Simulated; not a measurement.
**Geometry relaxation, with input and output: Zr$_{4}$S$_{9}$ (part 1 of 2)**

Zr$_{4}$S$_{9}$ (slab, 13 atoms in the cell), computed with DFT PBE+D3(BJ), scalar-relativistic, plane waves, PAW, PAW set soft_1, spin-polarised.

The input holds or restrains some coordinates.

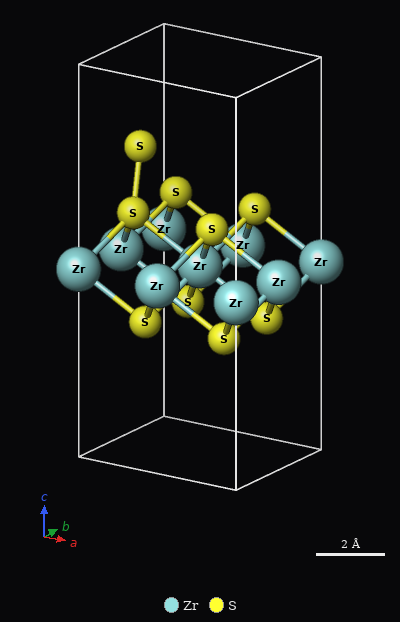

Fig. 1: The input geometry (ball-and-stick view of the cell of the calculation, with the vacuum cut short, seen slightly off an axis).

## Input file
```yaml
crystal:
  lattice:
    - [7.2984880659, -1.0e-10, 0.0]
    - [-3.6492440329, 6.3206760743, 0.0]
    - [0.0, 0.0, 18.4173087235]
  atoms:
    - { symbol: Zr, position: [0.0, 0.0, 0.296387189] }
    - { symbol: Zr, position: [0.0, 0.5, 0.296387189] }
    - { symbol: Zr, position: [0.5, 0.0, 0.296387189] }
    - { symbol: Zr, position: [0.5, 0.5, 0.296387189] }
    - { symbol: S, position: [0.1666666667, 0.3333333333, 0.3755873796] }
    - { symbol: S, position: [0.1666666667, 0.8333333333, 0.3755873796] }
    - { symbol: S, position: [0.6666666667, 0.3333333333, 0.3755873796] }
    - { symbol: S, position: [0.6666666667, 0.8333333333, 0.3755873796] }
    - { symbol: S, position: [0.3333333333, 0.1666666667, 0.2171869984] }
    - { symbol: S, position: [0.3333333333, 0.6666666667, 0.2171869984] }
    - { symbol: S, position: [0.8333333333, 0.1666666667, 0.2171869984] }
    - { symbol: S, position: [0.8333333333, 0.6666666667, 0.2171869984] }
    - { symbol: S, position: [0.1666666667, 0.4166666667, 0.4785966331], spin: 2.0 }
basis:
  ecutwfc: 420
kpoints:
  mp_grid: { grid: [6, 6, 1] }
hamiltonian:
  xc: pbe
  pseudopotentials: { kind: paw, paw: { folder: soft_1 } }
  dispersion: d3bj
scf:
  occupations: { method: gaussian, width: 0.05 }
output:
  forces: true
  eigenvalues: true
  populations: true
magnetization:
  spin_polarized: true
relax:
  adjacent_minimum: "off"
  f_tol: 0.025
  max_steps: 16
  constraints:
    - { sites: [0, 1, 2, 3, 4, 5, 6, 7, 8, 9, 10, 11] }
    - { sites: [12], fix: xy }
efield:
  axis: 3
  dipole_correction: true
  ramp_width: 0.04
```

Hardware: 4 threads of Intel Xeon (Granite Rapids), 32 GiB of memory available, shared host.

Launch command:
```bash
dft run input.yaml --threads 4 --pin off --max-ram 12288MiB --backend cpu --events-out ev --progress --plain --runs-dir out
```

## Output
```
Engine: dft, x86_64-unknown-linux-gnu
Pseudopotentials: kind: paw
Pseudopotential: Zr, paw, valence charge 12, recommended cutoff 420 eV (normal), [file]
Pseudopotential: S, paw, valence charge 6, recommended cutoff 420 eV (normal), [file]
Functional definition: PBE
  parameter kappa = 0.804
  parameter beta = 0.06672455060314922
  exchange = pbe_x(kappa = kappa, mu = beta*pi^2/3)
  correlation = pbe_c(beta = beta)
Crystal: 13 atoms, lattice volume = 849.616 Å³
Basis set: ecut = 420 eV, 16657 PW (Γ), exchange–correlation on 100×100×250 points (8 copies of the dense FFT grid, shifted against one another)
Bands: 65, of which v1, the nominal top of the filled ones, is band 51 counted from 1 (50 counted from 0)
Symmetry: 1 space group operations
k-points: 20 of 36 (time reversal used)
Non-local potential: Zr, projectors of the file, l = 0: 3, l = 1: 2, l = 2: 2, l = 3: 1
Non-local potential: S, projectors of the file, l = 0: 2, l = 1: 2, l = 2: 1
PAW form: soft (Blöchl's): semilocal exchange-correlation on the pseudo side does not see the compensation charge
PAW one-centre angular grid: Zr, 590 points (default); XC on 64 Gauss nodes
PAW one-centre angular grid: S, 110 points (default); XC on 64 Gauss nodes
Initial density: superposition of atomic densities (neutral atoms: chi_scale 0, normalization atom)
Starting moments: Σ|m| = 2 μB on 1 of 13 sites
Initial wavefunctions: pseudopotential atomic-orbital guess
Functional: x = pbe(κ = 0.804, μ = 0.2195149727645171), c = pbe(β = 0.06672455060314922)
SCF iter   1: F=—  HF=-24876.403967 eV  |F-HF|=—  |Δ(HF+E_count)|=         —  Δρ=1.54e-2 (↑1.54e-2 ↓1.39e-2)  dr2=1.15e1  dr2_m=1.76e-1  M=0.780 μB ∫|m|=1.347 μB  β_m=0.49  ethr=3.10e-3  p=0.000 e·Å  D=1.55e-9 V/Å  ΔV_dip=-0.00 eV  dr2_dipole=3.12e-1  V_vac-E_F(+/−)=6.25/6.25 eV  ⟨swp⟩=9.1  Hψ=13230  notcnv=0  defer=12
Mixer restart at iter 1: flushing history
efield: sawtooth ramp at fractional position 0.8279 (placed from the atoms, in the widest stretch of the axis that holds none; the zero of the levels goes with the place), width 0.0400; the density the first Hamiltonian is built on has a dipole p = 0.000 e·Å; the dipole correction subtracts the counter field D = 1.55e-9 V/Å, which shifts the + side's vacuum level by -0.00 eV against the − side's; the planar-averaged density in the ramp window peaks in size at 7.8e-8 e/Å³
preconditioner: auto → LDOS  [metal: Δε(μ)=0.002 eV  Ē_g=8.188 eV  σ=0.050 eV  W_gap=0.03  n_scr=94 (ndim 8)  ℏωp=10.7 eV  f_vac=0.607  D(μ)=10.33/eV (n_scr^D=50)]
spin=Collinear: LDOS preconditioning applied to the charge; magnetization (m = ρ↑ − ρ↓) channel mixes plain (no charge-response kernel on spin).
SCF iter   2: F=—  HF=-24874.333209 eV  |F-HF|=—  |Δ(HF+E_count)|=    2.07e0  Δρ=9.66e-3 (↑9.66e-3 ↓8.97e-3)  dr2=3.73e0  dr2_m=1.06e-1  M=0.435 μB ∫|m|=1.080 μB  β_m=0.47  ethr=3.10e-3  p=-0.064 e·Å  D=-1.37e-2 V/Å  ΔV_dip=0.25 eV  dr2_dipole=1.34e-1  V_vac-E_F(+/−)=6.10/5.85 eV  ⟨swp⟩=2.9  Hψ=4619  notcnv=0  defer=288
density mixer auto → msr1: a metal under ldos (density of states about μ 0.54 of a free-electron gas's, 94 screened modes)
SCF iter   3: F=—  HF=-24873.969398 eV  |F-HF|=—  |Δ(HF+E_count)|=   3.64e-1  Δρ=3.93e-3 (↑3.49e-3 ↓3.93e-3)  dr2=2.47e-1  dr2_m=3.28e-2  M=0.068 μB ∫|m|=0.634 μB  β_m=0.66  ethr=3.10e-3  p=-0.063 e·Å  D=-1.35e-2 V/Å  ΔV_dip=0.25 eV  dr2_dipole=1.22e-3  V_vac-E_F(+/−)=5.94/5.70 eV  ⟨swp⟩=3.0  Hψ=4448  notcnv=0  defer=288
SCF iter   4: F=—  HF=-24874.236617 eV  |F-HF|=—  |Δ(HF+E_count)|=         —  Δρ=1.99e-3 (↑1.63e-3 ↓1.99e-3)  dr2=1.33e-1  dr2_m=1.65e-2  M=0.000 μB ∫|m|=0.203 μB  β_m=0.66  ethr=2.42e-4  p=-0.122 e·Å  D=-2.60e-2 V/Å  ΔV_dip=0.48 eV  dr2_dipole=1.01e-3  V_vac-E_F(+/−)=6.06/5.58 eV  ⟨swp⟩=3.0  Hψ=4829  notcnv=0  defer=330
SCF iter   5: F=—  HF=-24874.218826 eV  |F-HF|=—  |Δ(HF+E_count)|=   1.78e-2  Δρ=8.67e-4 (↑8.67e-4 ↓7.11e-4)  dr2=5.72e-2  dr2_m=1.65e-3  M=0.000 μB ∫|m|=0.112 μB  β_m=0.58  ethr=1.30e-4  p=-0.086 e·Å  D=-1.84e-2 V/Å  ΔV_dip=0.34 eV  dr2_dipole=9.09e-3  V_vac-E_F(+/−)=6.13/5.79 eV  ⟨swp⟩=3.0  Hψ=4213  notcnv=0  defer=330
SCF iter   6: F=—  HF=-24874.213052 eV  |F-HF|=—  |Δ(HF+E_count)|=   5.77e-3  Δρ=4.38e-4 (↑4.38e-4 ↓3.74e-4)  dr2=4.20e-3  dr2_m=9.50e-4  M=0.000 μB ∫|m|=0.085 μB  β_m=0.59  ethr=5.61e-5  p=-0.116 e·Å  D=-2.46e-2 V/Å  ΔV_dip=0.45 eV  dr2_dipole=6.76e-9  V_vac-E_F(+/−)=6.15/5.70 eV  ⟨swp⟩=2.1  Hψ=3858  notcnv=0  defer=332
SCF iter   7: F=—  HF=-24874.214039 eV  |F-HF|=—  |Δ(HF+E_count)|=   9.87e-4  Δρ=3.03e-4 (↑2.29e-4 ↓3.03e-4)  dr2=3.00e-3  dr2_m=4.23e-4  M=0.000 μB ∫|m|=0.055 μB  β_m=0.51  ethr=4.12e-6  p=-0.116 e·Å  D=-2.48e-2 V/Å  ΔV_dip=0.46 eV  dr2_dipole=1.32e-4  V_vac-E_F(+/−)=6.15/5.70 eV  ⟨swp⟩=2.0  Hψ=4015  notcnv=0  defer=331
SCF iter   8: F=—  HF=-24874.213892 eV  |F-HF|=—  |Δ(HF+E_count)|=   1.47e-4  Δρ=1.37e-4 (↑1.03e-4 ↓1.37e-4)  dr2=1.74e-4  dr2_m=1.01e-4  M=0.000 μB ∫|m|=0.031 μB  β_m=0.60  ethr=2.94e-6  p=-0.118 e·Å  D=-2.52e-2 V/Å  ΔV_dip=0.46 eV  dr2_dipole=1.14e-6  V_vac-E_F(+/−)=6.17/5.70 eV  ⟨swp⟩=2.0  Hψ=3618  notcnv=0  defer=331
SCF iter   9: F=—  HF=-24874.213967 eV  |F-HF|=—  |Δ(HF+E_count)|=   7.55e-5  Δρ=4.85e-5 (↑4.34e-5 ↓4.85e-5)  dr2=2.97e-5  dr2_m=1.29e-5  M=0.000 μB ∫|m|=0.013 μB  β_m=0.67  ethr=1.71e-7  p=-0.118 e·Å  D=-2.51e-2 V/Å  ΔV_dip=0.46 eV  dr2_dipole=1.80e-6  V_vac-E_F(+/−)=6.17/5.71 eV  ⟨swp⟩=3.0  Hψ=5256  notcnv=0  defer=331
SCF iter  10: F=—  HF=-24874.214001 eV  |F-HF|=—  |Δ(HF+E_count)|=   3.39e-5  Δρ=1.82e-5 (↑1.82e-5 ↓1.64e-5)  dr2=2.95e-5  dr2_m=8.14e-7  M=0.000 μB ∫|m|=0.003 μB  β_m=0.56  ethr=2.92e-8  p=-0.118 e·Å  D=-2.52e-2 V/Å  ΔV_dip=0.46 eV  dr2_dipole=4.05e-6  V_vac-E_F(+/−)=6.17/5.71 eV  ⟨swp⟩=3.0  Hψ=5238  notcnv=0  defer=331
SCF iter  11: F=—  HF=-24874.214000 eV  |F-HF|=—  |Δ(HF+E_count)|=   1.46e-6  Δρ=9.05e-6 (↑9.05e-6 ↓8.99e-6)  dr2=2.50e-6  dr2_m=3.74e-7  M=0.000 μB ∫|m|=0.002 μB  β_m=0.57  ethr=2.89e-8  p=-0.118 e·Å  D=-2.51e-2 V/Å  ΔV_dip=0.46 eV  dr2_dipole=1.51e-7  V_vac-E_F(+/−)=6.17/5.71 eV  ⟨swp⟩=2.0  Hψ=3398  notcnv=0  defer=331
SCF iter  12: F=—  HF=-24874.214001 eV  |F-HF|=—  |Δ(HF+E_count)|=   8.21e-7  Δρ=5.75e-6 (↑5.75e-6 ↓4.98e-6)  dr2=1.19e-6  dr2_m=1.53e-7  M=0.000 μB ∫|m|=0.001 μB  β_m=0.55  ethr=2.45e-9  p=-0.118 e·Å  D=-2.51e-2 V/Å  ΔV_dip=0.46 eV  dr2_dipole=1.79e-7  V_vac-E_F(+/−)=6.17/5.71 eV  ⟨swp⟩=2.3  Hψ=4012  notcnv=0  defer=331
SCF iter  13: F=—  HF=-24874.214001 eV  |F-HF|=—  |Δ(HF+E_count)|=   2.03e-7  Δρ=2.34e-6 (↑2.29e-6 ↓2.34e-6)  dr2=1.87e-7  dr2_m=2.75e-8  M=0.000 μB ∫|m|=0.001 μB  β_m=0.56  ethr=1.16e-9  p=-0.118 e·Å  D=-2.51e-2 V/Å  ΔV_dip=0.46 eV  dr2_dipole=1.07e-8  V_vac-E_F(+/−)=6.17/5.71 eV  ⟨swp⟩=13.8  Hψ=12332  notcnv=0
SCF iter  14: F=-24874.214001 eV  HF=-24874.214001 eV  |F-HF|=3.16e-8  |Δ(HF+E_count)|=   8.86e-8  Δρ=9.28e-7 (↑9.28e-7 ↓8.85e-7)  dr2=1.80e-8  dr2_m=3.94e-9  M=0.000 μB ∫|m|=0.000 μB  ethr=1.84e-10  p=-0.118 e·Å  D=-2.51e-2 V/Å  ΔV_dip=0.46 eV  dr2_dipole=2.41e-9  V_vac-E_F(+/−)=6.17/5.71 eV  ⟨swp⟩=3.0  Hψ=5770  notcnv=0
WARN: the starting moments were not kept: the SCF closed with an absolute magnetisation of 2.1e-4 μB, where they sum to 2 μB in size (1 site). That is at most 0.1 of that sum. Measured as dr2_m measures the in/out step, that magnetisation stands 3.2e-9 eV from none, at or under the dr2_threshold of 1.6e-5 eV: it is no larger than a step whose dr2_m would equal this threshold. The system may hold no moment; this SCF shows only that its start led to no more than that. To try another start: raise the starting moments (crystal.atoms[].spin, magnetization.per_species, magnetization.initial_magnetization, or on a non-collinear deck that types none of these the spinor_matrix: blocks that start its atoms; where the total moment is fixed, keep their sum and leave initial_magnetization as it is; typed ones take the place of any that the run laid by itself, positive ones on a crystal's lanthanoids without a Hubbard term where scf.initial_density.shell_occupations: [] is typed) or, if the notice of its spin-set hold's release reads "site moments contracting" or "site moments show no strong build", lengthen the hold (scf.mixing.spin_hold: { on: { confirm: 4 } }). Each may lead to a state that holds a moment. A second SCF, from the converged charge density, with the starting moments and any scf.initial_density.shell_occupations laid on it anew, would have followed, and was not run: the deck does not ask for one (magnetization.retry_lost_moments is false, the default). To let it run, set magnetization.retry_lost_moments: true and run the deck again, where that key's refused combinations let it; where memory then withholds it, that run's warning says so.
SCF 1 converged in 14 iterations: F = -24874.214001 eV  dr2 = 1.80e-8
  greatest PAW one-centre occupation: 0.997 electrons in one spin orbital (limit 2), on the Zr atom at site 3 (counted from 0), in its partial waves of l = 0
relax step   1: F+E_penalty+E_count = -24874.21400089 eV  Δ(F+E_penalty+E_count) = +0.000e0 eV  max|allowed force component| = 1.573e-1 eV/Å  Δτ_max = 0.0000 Å  (14 SCF iters, dr2 threshold 1.56e-5 eV, accepted)
Initial density: handed on by an earlier stage of this run
Starting moments: Σ|m| = 2 μB on 1 of 13 sites; this step starts from the density that it was given
Initial wavefunctions: those handed on with the density
iter 1 solved again at ethr=6.17e-7 eV; its pass at ethr=3.10e-3 eV (dr2=6.29e-4 eV) is discarded
SCF iter   1: F=—  HF=-24874.214599 eV  |F-HF|=—  |Δ(HF+E_count)|=         —  Δρ=1.49e-4 (↑1.35e-4 ↓1.49e-4)  dr2=7.10e-4  dr2_m=6.53e-5  M=-0.000 μB ∫|m|=0.007 μB  β_m=0.30  ethr=6.17e-7  p=-0.118 e·Å  D=-2.51e-2 V/Å  ΔV_dip=0.46 eV  dr2_dipole=1.27e-4  V_vac-E_F(+/−)=6.17/5.71 eV  ⟨swp⟩=3.0  Hψ=8293  notcnv=0  defer=54
efield: sawtooth ramp at fractional position 0.8279 (handed on by an earlier solve), width 0.0400; the density the first Hamiltonian is built on has a dipole p = -0.118 e·Å; the dipole correction subtracts the counter field D = -2.51e-2 V/Å, which shifts the + side's vacuum level by +0.46 eV against the − side's; the planar-averaged density in the ramp window peaks in size at 9.4e-8 e/Å³
preconditioner: auto → Resta (q_TF=auto, 1.916 Å⁻¹)  ε∞=3.0  [insulator: Δε(μ)=0.267 eV  Ē_g=7.492 eV  σ=0.050 eV  W_gap=1.00  n_scr=94 (ndim 8)  ℏωp=10.7 eV  f_vac=0.620  D(μ)=0.00/eV (n_scr^D=0)  ε∞_Penn≈3.0  vacuum switching on, ρ_ref=4.1e-3 e/Å³]
spin=Collinear: Resta preconditioning applied to the charge; magnetization (m = ρ↑ − ρ↓) channel mixes plain (no charge-response kernel on spin).
SCF iter   2: F=—  HF=-24874.214507 eV  |F-HF|=—  |Δ(HF+E_count)|=   9.18e-5  Δρ=9.64e-5 (↑9.25e-5 ↓9.64e-5)  dr2=1.39e-4  dr2_m=3.72e-5  M=-0.000 μB ∫|m|=0.005 μB  β_m=0.30  ethr=6.17e-7  p=-0.114 e·Å  D=-2.42e-2 V/Å  ΔV_dip=0.45 eV  dr2_dipole=1.85e-6  V_vac-E_F(+/−)=6.16/5.71 eV  ⟨swp⟩=2.0  Hψ=3568  notcnv=0  defer=54  κ⁻¹=1.0e0(r=1)
density mixer auto → broyden: gapped, with many states about μ (density of states about μ 0.58 of a free-electron gas's, 94 screened modes)
SCF iter   3: F=—  HF=-24874.214582 eV  |F-HF|=—  |Δ(HF+E_count)|=   7.43e-5  Δρ=6.78e-5 (↑6.78e-5 ↓6.56e-5)  dr2=3.97e-5  dr2_m=2.15e-5  M=-0.000 μB ∫|m|=0.004 μB  β_m=0.30  ethr=1.36e-7  p=-0.114 e·Å  D=-2.43e-2 V/Å  ΔV_dip=0.45 eV  dr2_dipole=3.78e-9  V_vac-E_F(+/−)=6.16/5.71 eV  ⟨swp⟩=2.1  Hψ=3488  notcnv=0  defer=54  κ⁻¹=7.2e-2(r=2)
SCF iter   4: F=—  HF=-24874.214666 eV  |F-HF|=—  |Δ(HF+E_count)|=   8.45e-5  Δρ=3.97e-5 (↑3.97e-5 ↓3.31e-5)  dr2=1.25e-5  dr2_m=7.32e-6  M=-0.000 μB ∫|m|=0.003 μB  β_m=0.30  ethr=3.90e-8  p=-0.114 e·Å  D=-2.43e-2 V/Å  ΔV_dip=0.45 eV  dr2_dipole=5.66e-7  V_vac-E_F(+/−)=6.16/5.71 eV  ⟨swp⟩=2.5  Hψ=4518  notcnv=0  defer=54  κ⁻¹=5.8e-3(r=3)
SCF iter   5: F=—  HF=-24874.214715 eV  |F-HF|=—  |Δ(HF+E_count)|=   4.85e-5  Δρ=1.34e-5 (↑1.34e-5 ↓1.13e-5)  dr2=2.26e-6  dr2_m=9.16e-7  M=-0.000 μB ∫|m|=0.001 μB  β_m=0.30  ethr=1.22e-8  p=-0.115 e·Å  D=-2.45e-2 V/Å  ΔV_dip=0.45 eV  dr2_dipole=3.19e-7  V_vac-E_F(+/−)=6.16/5.71 eV  ⟨swp⟩=3.0  Hψ=4946  notcnv=0  defer=54  κ⁻¹=6.7e-4(r=4)
SCF iter   6: F=—  HF=-24874.214717 eV  |F-HF|=—  |Δ(HF+E_count)|=   2.10e-6  Δρ=6.42e-6 (↑4.62e-6 ↓6.42e-6)  dr2=5.01e-7  dr2_m=1.35e-7  M=0.000 μB ∫|m|=0.000 μB  β_m=0.30  ethr=2.21e-9  p=-0.116 e·Å  D=-2.46e-2 V/Å  ΔV_dip=0.45 eV  dr2_dipole=8.45e-9  V_vac-E_F(+/−)=6.16/5.71 eV  ⟨swp⟩=3.0  Hψ=4569  notcnv=0  defer=54  κ⁻¹=1.4e-4(r=5)
iter 7 did not close the SCF: its close was put off for a magnetic moment that had not settled (scf_convergence_deferred on its scf_iter line)
SCF iter   7: F=-24874.214717 eV  HF=-24874.214717 eV  |F-HF|=2.07e-7  |Δ(HF+E_count)|=   5.41e-7  Δρ=2.58e-6 (↑2.36e-6 ↓2.58e-6)  dr2=2.47e-7  dr2_m=2.88e-8  M=-0.000 μB ∫|m|=0.000 μB  β_m=0.30  ethr=4.91e-10  p=-0.116 e·Å  D=-2.46e-2 V/Å  ΔV_dip=0.45 eV  dr2_dipole=3.68e-8  V_vac-E_F(+/−)=6.16/5.71 eV  ⟨swp⟩=9.9  Hψ=11517  notcnv=0  κ⁻¹=1.2e-5(r=6)
iter 8 did not close the SCF: its close was put off for a magnetic moment that had not settled (scf_convergence_deferred on its scf_iter line)
SCF iter   8: F=-24874.214717 eV  HF=-24874.214717 eV  |F-HF|=2.00e-7  |Δ(HF+E_count)|=   4.80e-8  Δρ=1.41e-6 (↑1.12e-6 ↓1.41e-6)  dr2=1.81e-7  dr2_m=4.50e-9  M=-0.000 μB ∫|m|=0.000 μB  β_m=0.30  ethr=2.42e-10  p=-0.116 e·Å  D=-2.46e-2 V/Å  ΔV_dip=0.45 eV  dr2_dipole=3.98e-8  V_vac-E_F(+/−)=6.16/5.71 eV  ⟨swp⟩=2.0  Hψ=7438  notcnv=0  κ⁻¹=5.0e-6(r=7)
iter 9 did not close the SCF: its close was put off for a magnetic moment that had not settled (scf_convergence_deferred on its scf_iter line)
SCF iter   9: F=-24874.214717 eV  HF=-24874.214717 eV  |F-HF|=5.68e-9  |Δ(HF+E_count)|=   1.39e-8  Δρ=5.99e-7 (↑5.99e-7 ↓5.31e-7)  dr2=7.92e-9  dr2_m=1.77e-9  M=-0.000 μB ∫|m|=0.000 μB  β_m=0.30  ethr=1.77e-10  p=-0.116 e·Å  D=-2.46e-2 V/Å  ΔV_dip=0.45 eV  dr2_dipole=1.61e-9  V_vac-E_F(+/−)=6.16/5.71 eV  ⟨swp⟩=1.6  Hψ=5883  notcnv=0  κ⁻¹=8.8e-7(r=8)
SCF iter  10: F=-24874.214717 eV  HF=-24874.214717 eV  |F-HF|=3.64e-12  |Δ(HF+E_count)|=   2.44e-9  Δρ=1.27e-7 (↑1.27e-7 ↓1.20e-7)  dr2=1.84e-10  dr2_m=7.52e-11  M=-0.000 μB ∫|m|=0.000 μB  ethr=7.76e-12  p=-0.116 e·Å  D=-2.46e-2 V/Å  ΔV_dip=0.45 eV  dr2_dipole=9.48e-15  V_vac-E_F(+/−)=6.16/5.71 eV  ⟨swp⟩=1.0  Hψ=6840  notcnv=0
the starting moments were not kept: the SCF closed with an absolute magnetisation of 1.6e-5 μB, where they sum to 2 μB in size (1 site). That is at most 0.1 of that sum. Measured as dr2_m measures the in/out step, that magnetisation stands 1.6e-11 eV from none, at or under the dr2_threshold of 1.5e-6 eV: it is no larger than a step whose dr2_m would equal this threshold.
SCF 2 converged in 10 iterations: F = -24874.214717 eV  dr2 = 1.84e-10
```

Cost: the PBE+D3(BJ) relaxation behind this (13 atoms in its input) needed 1.7 min (wall time) on 4 threads of Intel Xeon 6975P-C (Granite Rapids). The machine was shared with other jobs. The program was a development build.
